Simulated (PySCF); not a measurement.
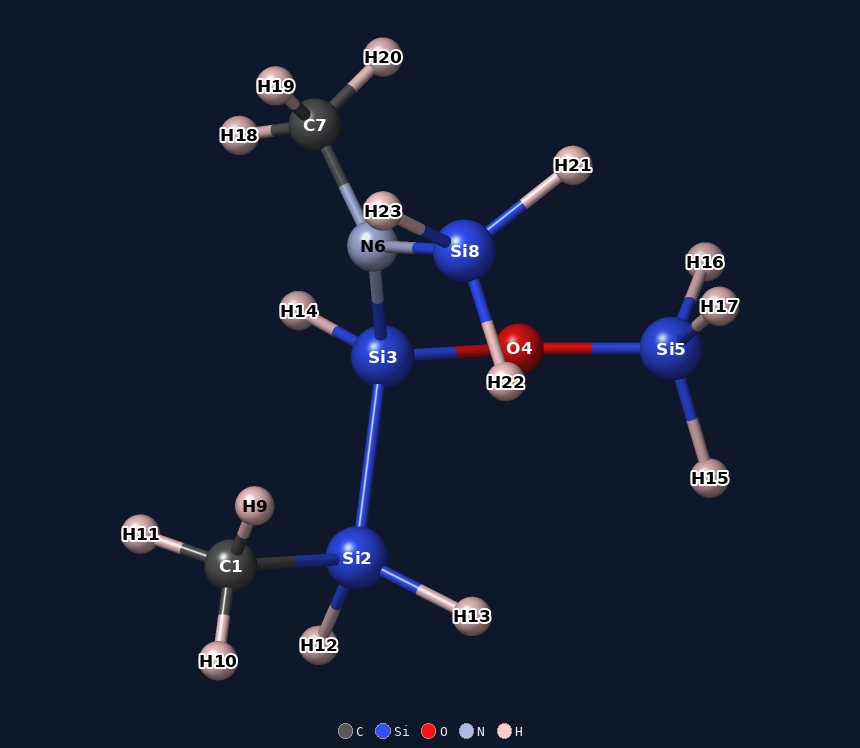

The geometry was computed by an optimisation with GFN2-xTB. No frequency run is at hand to confirm it as a minimum. Electric field gradients from the ground-state density, PBE0/pcSseg-1 (PySCF 2.14.0), non-relativistic apart from any core potentials.

Give the largest field-gradient component, the quadrupole coupling constant and the asymmetry for 17O at O4 (Q = −25.6 mb), 14N at N6 (Q = 20.44 mb), 2H at H9 (Q = 2.86 mb), 2H at H10 (Q = 2.86 mb).

```tsv
atom	V_zz (a.u.)	e²qQ/h (MHz)	η
O4	1.058	−6.36	0.15
N6	−0.791	−3.80	0.65
H9	0.324	0.218	0.01
H10	0.326	0.219	0.01
```

The geometry is semi-empirical. Around Si such bond lengths and angles can be off by a tenth of an ångström or more and by several degrees, and values that hang on the shape move with them.

Time and hardware: the PBE0/pcSseg-1 NMR shielding run behind this (23 atoms in its input) needed 70 s on one thread of Arm Neoverse V1, with a peak memory of 1.1 GiB. The host was shared, so the time is rough.
